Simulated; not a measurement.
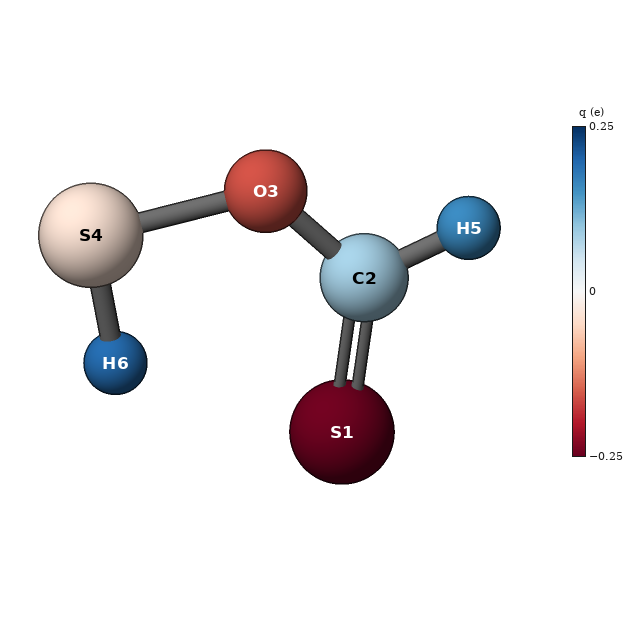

Atoms are coloured by their Mulliken charges. Computed geometry: PBE0-D4/def2-TZVP optimisation. No frequency run is at hand to confirm it as a minimum. Level of theory: RKS PBE0-D4/def2-TZVP.

List the Mulliken charges.

```json
{"atom": "S1", "value (e)": "−0.24"}
{"atom": "C2", "value (e)": "0.09"}
{"atom": "O3", "value (e)": "−0.16"}
{"atom": "S4", "value (e)": "−0.04"}
{"atom": "H5", "value (e)": "0.16"}
{"atom": "H6", "value (e)": "0.19"}
```

Mulliken values depend strongly on the basis set and can even reverse the polarity of a bond.

The PBE0-D4/def2-TZVP relaxation behind this (6 atoms in its input) took 14 s (wall time) on 2 threads of Intel Xeon 6975P-C. The host was shared, and the program was a development build.
